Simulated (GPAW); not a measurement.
# Ti chain with one Cl atom in line: one junction, four ways to compute it

The conductance of a Ti chain with one Cl atom in line at zero bias, for electrons of each energy, on one geometry (GPAW), by PBE and DZP basis; PBE and SZP basis; PBE and SZ basis; LDA and DZP basis. SZ, SZP and DZP are atomic-orbital bases of growing size. The atoms stand where they were built, without relaxation. Both spins are treated alike.

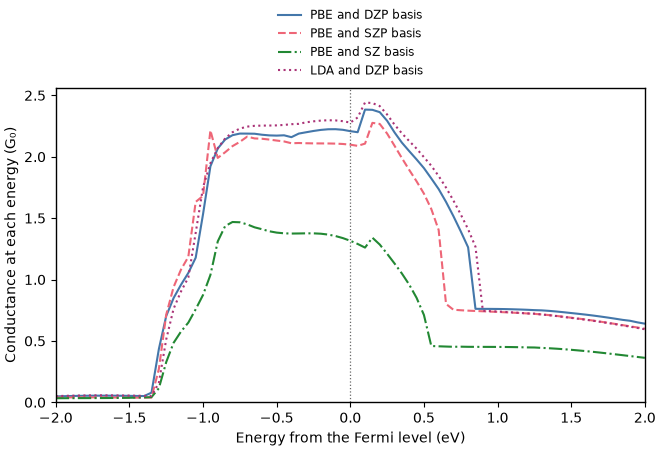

| run | conductance at the Fermi level (G₀ = 2e²/h) |
| --- | --- |
| PBE and DZP basis | 2.21 |
| PBE and SZP basis | 2.10 |
| PBE and SZ basis | 1.32 |
| LDA and DZP basis | 2.28 |

At the Fermi level the largest conductance, 2.28 G₀ (LDA and DZP basis), is 1.7 times the smallest, 1.32 G₀ (PBE and SZ basis). The largest difference from the first one anywhere in the window is 1.4 G₀.

Measured cost of this study's runs, whether or not they are used above (GPAW, transmission, Ti14Cl, 15 atoms, k-mesh 1×1×3, transverse mesh 1×1), all on 1 thread of Arm Neoverse V1, shared host:

| level | basis | wall time |
| --- | --- | --- |
| PBE, LCAO | dzp | 3.2 min |
| PBE, LCAO | szp(dzp) | 1.9 min |
| PBE, LCAO | sz(dzp) | 81 s |
| LDA, LCAO | dzp | 3.1 min |
